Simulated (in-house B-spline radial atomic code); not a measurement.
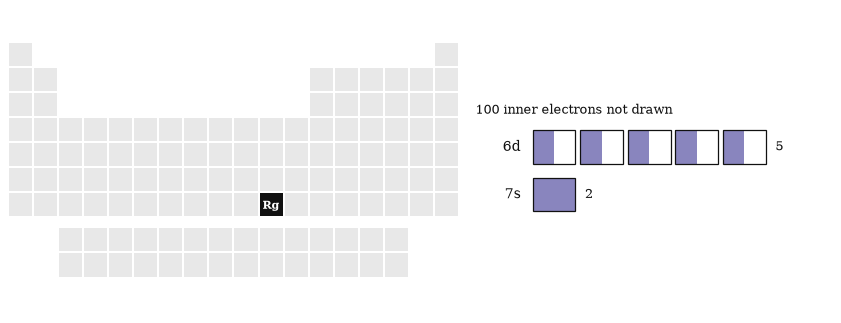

Figure 1. Left, the place of roentgenium in the periodic table; right, the outer shells as the input fills them: a box for each of the 2l + 1 orbitals, shaded by the share of the shell that is filled, with the electron count at the right.

# Rg⁴⁺: RPA and GW calculation

Rg⁴⁺, configuration [Rn] 5f14 6d5 7s2. Level asked for: RPA, second-order and SOSEX correlation energies and G0W0 (contour deformation) on a scalar-relativistic (spin-free one-electron X2C) mean field, all electrons, B-spline basis (in-house B-spline radial atomic code).

### Input
```
Z = 111
electrons = 107.0
configuration = [Rn] 5f14 6d5 7s2
hamiltonian = x2c
method = pbe0
lmax = 9
frozen_shells = 1
rms_radius = 6.0522139476378785
spin_polarised = True
box_radius = 11.96
intervals = 66
```

Launched within a batch (the task file carries these settings):
```bash
python <driver script> task.json out
```

The program writes its results to a structured record and prints no log; tables and figures of this report are taken from that record.

### Outcome

- outcome: refused by the program
- hardware: 1 thread of Intel Xeon (Sapphire Rapids), 192 GiB of memory available, shared host

### What went wrong

The program refused the input; the driver noted: an empty level lies below or at an occupied one.

The calculation behind this lasted 1.2 s of wall time on one thread of Intel Xeon Platinum 8488C (Sapphire Rapids). The machine was shared with other jobs.
